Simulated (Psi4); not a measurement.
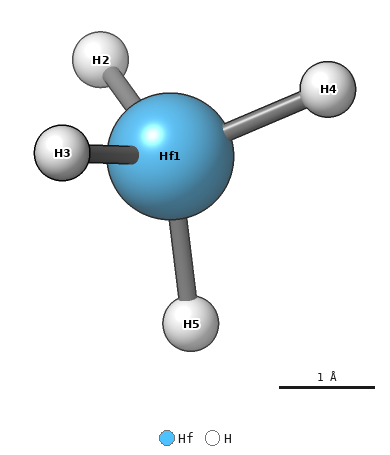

The input geometry (ball-and-stick view, seen at a tilt; atoms are numbered from 1 in the order of the input). Sticks mark near contacts. Bond lengths as drawn: H–Hf 1.86 Å.

## Single-point calculation of HfH₄

- system: HfH₄
- method: r2SCAN/def2-TZVP, RKS, core potentials def2 (Psi4 1.11)

The geometry comes from this level: GFN2-xTB.

Input file (job.dat):
```
memory 1600 MB

molecule m {
  0 1
  Hf     0.000070     0.000180    -0.000140
  H      0.010430    -0.017760     1.863600
  H      1.753220     0.010280    -0.631130
  H     -0.886000     1.525370    -0.601880
  H     -0.877720    -1.518080    -0.630450
  symmetry c1
}

set {
  basis                def2-TZVP
  puream               true
  scf_type             pk
  dft_radial_points    99
  dft_spherical_points 590
}

energy('r2scan')
```

Hardware: 1 thread of Intel Xeon @ 2.50GHz (Skylake/Cascade Lake), 189 GiB of memory available, shared host.

Command:
```bash
psi4 -n 1 job.dat job.out
```

The program's output:
```
Psi4 1.11 release

   => Loading Basis Set <=

    Name: DEF2-TZVP
    Role: ORBITAL
    Keyword: BASIS

    !!!  WARNING: ECP capability is in beta. Please check occupations closely.  !!!

         ---------------------------------------------------------
                                   SCF
                              RKS Reference
                        1 Threads,   1525 MiB Core
         ---------------------------------------------------------

  ==> Geometry <==

    Molecular point group: c1
    Full point group: C1

    Geometry (in Angstrom), charge = 0, multiplicity = 1:

       Center              X                  Y                   Z               Mass
    ------------   -----------------  -----------------  -----------------  -----------------
         HF           0.000001917289     0.000004984952    -0.000003834578   179.946557000000
         H            0.010361917289    -0.017935015048     1.863736165422     1.007825032230
         H            1.753151917289     0.010104984952    -0.630993834578     1.007825032230
         H           -0.886068082711     1.525194984952    -0.601743834578     1.007825032230
         H           -0.877788082711    -1.518255015048    -0.630313834578     1.007825032230

  Running in c1 symmetry.

  Rotational constants: A =      1.80640  B =      1.80615  C =      1.80567 [cm^-1]
  Rotational constants: A =  54154.43228  B =  54147.10982  C =  54132.63955 [MHz]
  Nuclear repulsion =   14.673090977386636

  Charge       = 0
  Multiplicity = 1
  Electrons    = 16
  Nalpha       = 8
  Nbeta        = 8

  ==> Algorithm <==

  SCF Algorithm Type is PK.
  DIIS enabled.
  MOM disabled.
  Fractional occupation disabled.
  Guess Type is SAD.
  Energy threshold   = 1.00e-06
  Density threshold  = 1.00e-06
  Integral threshold = 1.00e-12

  ==> Primary Basis <==

  Basis Set: DEF2-TZVP
    Blend: DEF2-TZVP
    Number of shells: 30
    Number of basis functions: 64
    Number of Cartesian functions: 70
    Spherical Harmonics?: true
    Max angular momentum: 3

  Core potential: DEF2-TZVP
    Number of shells: 4
    Number of ECP primitives: 10
    Number of ECP core electrons: 60
    Max angular momentum: 3

  ==> DFT Potential <==

   => LibXC <=

    Version 7.1.2

   => Composite Functional: R2SCAN <=

    r2SCAN Meta-GGA XC Functional  (0.1021/acs.jpclett.0c02405)

    Deriv               =              1
    GGA                 =           TRUE
    Meta                =           TRUE

    Exchange Hybrid     =          FALSE
    MP2 Hybrid          =          FALSE

   => Exchange Functionals <=

    1.0000   XC_MGGA_X_R2SCAN

   => Correlation Functionals <=

    1.0000   XC_MGGA_C_R2SCAN

   => LibXC Density Thresholds  <==

    XC_MGGA_C_R2SCAN:  1.00E-15
    XC_MGGA_X_R2SCAN:  1.00E-11

   => Molecular Quadrature <=

    Radial Scheme          =       TREUTLER
    Pruning Scheme         =           NONE
    Nuclear Scheme         =       TREUTLER

    Blocking Scheme        =         OCTREE
    BS radius alpha        =              1
    Pruning alpha          =              1
    Radial Points          =             99
    Spherical Points       =            590
    Total Points           =         280778
    Total Blocks           =           2099
    Max Points             =            256
    Max Functions          =             64
    Weights Tolerance      =       1.00E-15

  ==> Integral Setup <==

  Using in-core PK algorithm.
   Calculation information:
      Number of atoms:                   5
      Number of AO shells:              30
      Number of primitives:             46
      Number of atomic orbitals:        70
      Number of basis functions:        64

      Integral cutoff                 1.00e-12
      Number of threads:                 1

  Performing in-core PK
  Using 4328480 doubles for integral storage.
  We computed 107898 shell quartets total.
  Whereas there are 108345 unique shell quartets.

  ==> DiskJK: Disk-Based J/K Matrices <==

    J tasked:                  Yes
    K tasked:                   No
    wK tasked:                  No
    Memory [MiB]:              128
    Schwarz Cutoff:          1E-12

  Cached 50.0% of DFT collocation blocks in 0.586 [GiB].

  Minimum eigenvalue in the overlap matrix is 1.0582981502E-02.
  Reciprocal condition number of the overlap matrix is 2.3078407705E-03.
    Using symmetric orthogonalization.

  ==> Pre-Iterations <==

  SCF Guess: Superposition of Atomic Densities via on-the-fly atomic UHF (no occupation information).

   -------------------------
    Irrep   Nso     Nmo
   -------------------------
     A         64      64
   -------------------------
    Total      64      64
   -------------------------

  ==> Iterations <==

                        Total Energy        Delta E     RMS |[F,P]|

   @RKS iter SAD:   -49.79173269614053   -4.97917e+01   0.00000e+00
   @RKS iter   1:   -50.30498760472165   -5.13255e-01   3.20864e-03 DIIS/ADIIS
   @RKS iter   2:   -50.31313219247831   -8.14459e-03   2.87649e-03 DIIS/ADIIS
   @RKS iter   3:   -50.33419817797781   -2.10660e-02   1.22923e-03 DIIS/ADIIS
   @RKS iter   4:   -50.33891226742573   -4.71409e-03   2.53143e-05 DIIS
   @RKS iter   5:   -50.33891419016647   -1.92274e-06   1.58659e-05 DIIS
   @RKS iter   6:   -50.33891491018225   -7.20016e-07   3.11569e-06 DIIS
   @RKS iter   7:   -50.33891493336357   -2.31813e-08   4.17354e-07 DIIS
  Energy and wave function converged.

  ==> Post-Iterations <==

   Electrons on quadrature grid:
      Ntotal   =   16.0000000837 ; deviation = 8.374e-08

    Orbital Energies [Eh]
    ---------------------

    Doubly Occupied:

       1A     -2.452247     2A     -1.304637     3A     -1.304629
       4A     -1.304624     5A     -0.322927     6A     -0.274683
       7A     -0.274645     8A     -0.274634

    Virtual:

       9A     -0.104895    10A     -0.104889    11A     -0.070326
      12A     -0.070309    13A     -0.070297    14A      0.074742
      15A      0.113333    16A      0.127427    17A      0.127457
      18A      0.127490    19A      0.176072    20A      0.176084
      21A      0.237745    22A      0.237804    23A      0.237817
      24A      0.344105    25A      0.344127    26A      0.344190
      27A      0.396749    28A      0.647287    29A      0.647355
      30A      0.647376    31A      0.664571    32A      0.664588
      33A      0.664611    34A      0.824438    35A      0.824459
      36A      0.824515    37A      0.882878    38A      0.882886
      39A      0.978322    40A      1.010958    41A      1.011008
      42A      1.011093    43A      1.452125    44A      1.618219
      45A      1.618327    46A      1.618352    47A      1.660102
      48A      1.660187    49A      1.697432    50A      1.697562
      51A      1.697647    52A      2.154902    53A      2.154989
      54A      2.155141    55A      2.172391    56A      2.651558
      57A      2.760449    58A      2.760545    59A      2.760742
      60A     35.843847    61A     35.844166    62A     35.844312
      63A     79.362860    64A    742.610768

    Final Occupation by Irrep:
              A
    DOCC [     8 ]
    NA   [     8 ]
    NB   [     8 ]

  @RKS Final Energy:   -50.33891493336357

   => Energetics <=

    Nuclear Repulsion Energy =             14.6730909773866358
    One-Electron Energy =                -110.2396309213798418
    Two-Electron Energy =                  52.5511804132935083
    DFT Exchange-Correlation Energy =      -7.3235554026638683
    Empirical Dispersion Energy =           0.0000000000000000
    VV10 Nonlocal Energy =                  0.0000000000000000
    Total Energy =                        -50.3389149333635686

Computation Completed

Properties will be evaluated at   0.000000,   0.000000,   0.000000 [a0]

Properties computed using the SCF density matrix

 Multipole Moments:

 ------------------------------------------------------------------------------------
     Multipole            Electronic (a.u.)      Nuclear  (a.u.)        Total (a.u.)
 ------------------------------------------------------------------------------------

 L = 1.  Multiply by 2.5417464519 to convert [e a0] to [Debye]
 Dipole X            :          0.0010258           -0.0006034            0.0004224
 Dipole Y            :          0.0020667           -0.0015689            0.0004977
 Dipole Z            :         -0.0017630            0.0012069           -0.0005561
 Magnitude           :                                                    0.0008576

 ------------------------------------------------------------------------------------

	total time  =         33 seconds =       0.55 minutes

    Psi4 run time: 0:00:33.65
```

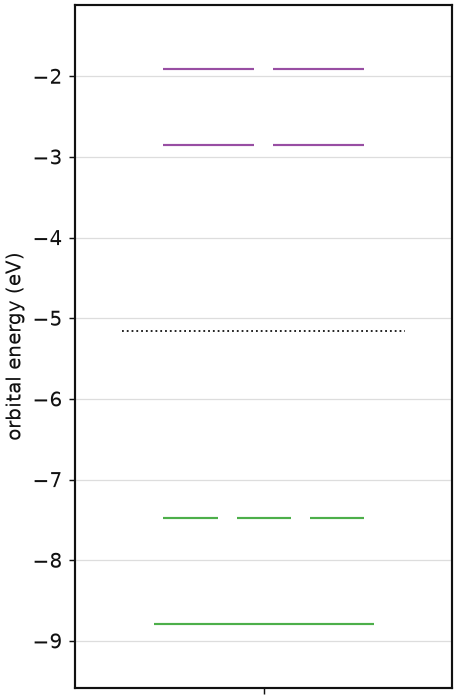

Orbital energies near the frontier; the dotted line parts filled from empty levels, and levels within 0.02 eV of each other stand side by side. Highest filled −7.47 eV, lowest empty −2.85 eV, 4.62 eV apart.

Summary:

| quantity | value |
| --- | --- |
| outcome | converged |
| total energy | −50.338915 hartree |
| basis functions | 64 |
| HOMO | −7.47 eV |
| LUMO | −2.85 eV |
| dipole moment | 0.00 D |
| wall time | 37 s |
| peak memory | 0.86 GiB |
